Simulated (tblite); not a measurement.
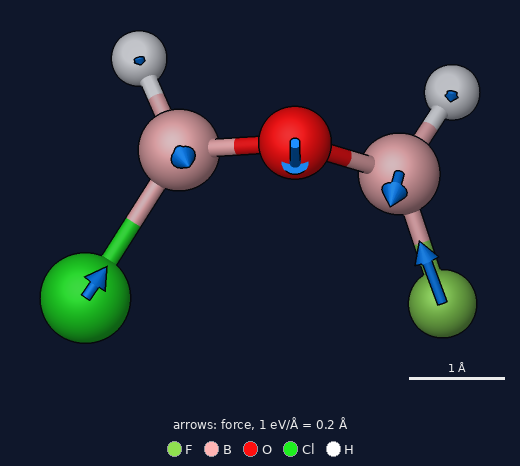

Starting geometry of B2H2OClF with the computed forces as blue arrows. Style: ball-and-stick. Shown at a tilt.

Theory: tblite, GFN2-xTB geometry optimisation, gas phase. 

Q: Is this structure relaxed? If not, where do the atoms go?

A: It isn't relaxed: the largest force vector, on the O atom, is 4.36 eV/Å. The final displacements follow the starting forces only in part (cosine between the two patterns 0.45). The atom that moves furthest after the best rigid fit is the F atom (1.18 Å). By element the largest moves are F 1.18 Å, H 1.16 Å, O 0.94 Å, Cl 0.65 Å, B 0.20 Å. Near-neighbour distances that change, for instance: B–O 1.459 → 1.307 Å, B–Cl 1.844 → 1.723 Å, B–F 1.446 → 1.329 Å, B–H 1.187 → 1.173 Å. Bond angles that change, for instance: B–O–B 106.8° → 173.5°, O–B–H 120.3° → 123.5°, F–B–O 120.2° → 118.1°. The energy falls by 173.0 kJ/mol in 79 geometry steps. The run took 0.45 s on 1 thread of Arm Neoverse N1, on a shared host.
